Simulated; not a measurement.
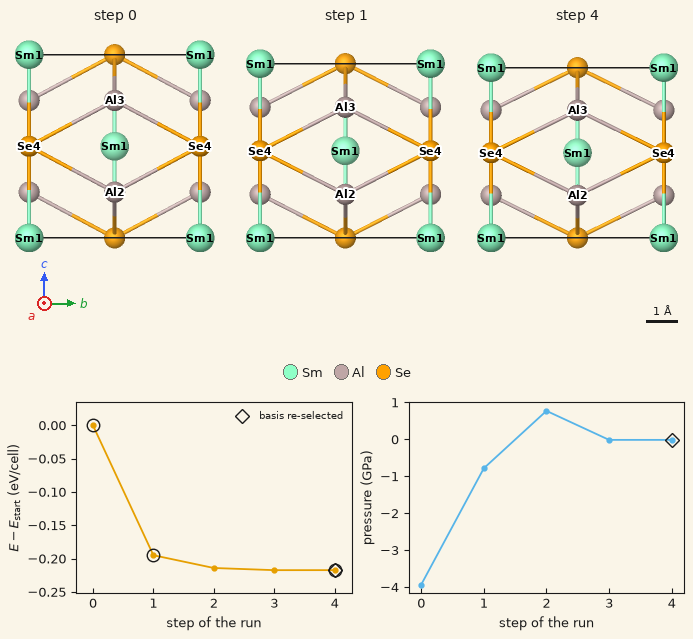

Frames of a relaxation of solid SmAl₂Se (a generated structure, set up in I4/mmm) (coarse preliminary run), marked on the history of the run. A ball-and-stick model of the conventional cell (2 times the calculation's cell), seen along the a axis. Lengths and directions refer to the drawn axes.

Level of theory: DFT PBE, scalar-relativistic, plane waves, PAW; 4f electrons in the core of a trivalent norm-conserving potential.

The input:
```yaml
crystal:
  lattice:
    - [-2.84918266, 2.84918266, 3.05304503]
    - [2.84918266, -2.84918266, 3.05304503]
    - [2.84918266, 2.84918266, -3.05304503]
  atoms:
    - { symbol: Sm, position: [0.0, 0.0, 0.0] }
    - { symbol: Al, position: [0.75, 0.25, 0.5] }
    - { symbol: Al, position: [0.25, 0.75, 0.5] }
    - { symbol: Se, position: [0.5, 0.5, 0.0] }
basis:
  ecutwfc: 690
kpoints:
  mp_grid: { grid: [4, 4, 4] }
hamiltonian:
  xc: pbe
  pseudopotentials:
    kind: paw
    paw: { Sm: "pseudopotentials/pbe/nc/lanthanide_3plus/Sm.nc.paw" }
scf:
  occupations: { method: gaussian, width: 0.1 }
  lower_state_search: "off"
output:
  forces: true
  stress: true
  eigenvalues: true
relax:
  adjacent_minimum: "off"
  f_tol: 0.04
  max_steps: 70
  cell: { stress_tol: 0.4 }
```

Run as
```bash
dft run input.yaml --threads 1 --pin off --max-ram 2560MiB --backend cpu --events-out ev --progress --plain --runs-dir out
```

**Describe the path.**

After 3 accepted moves (4 points after the start) the energy has fallen by 0.217 eV per cell of the calculation. All forces vanish by symmetry, so only the cell relaxes. The pressure goes from −3.93 to −0.01 GPa. At 1 point the geometry stayed and the basis and grid were re-selected for the new cell (energy shift of less than 0.05 meV per cell of the calculation at most each time). No atom moves by more than 0.005 Å relative to the cell. The drawn cell changes as follows: a = b 5.698 → 5.755 Å (+1.0 %), c 6.106 → 5.674 Å (−7.1 %); the volume changes by −5.2 %. Some distances before and after: Sm1–Se4 3.053 → 2.837 Å, Al2–Se4 3.232 → 3.208 Å. The space group stays I4/mmm (No. 139). From step 0 to 1: volume −5.6 %, energy −0.195 eV per cell of the calculation. From step 1 to 4: volume +0.4 %, energy −22.4 meV per cell of the calculation.

The PBE cell relaxation behind this (4 atoms in its input) needed 15 s (wall time) on one thread of Arm Neoverse V2, with a peak memory of 0.41 GiB. The host was shared, so the time is rough. The program was a development build.
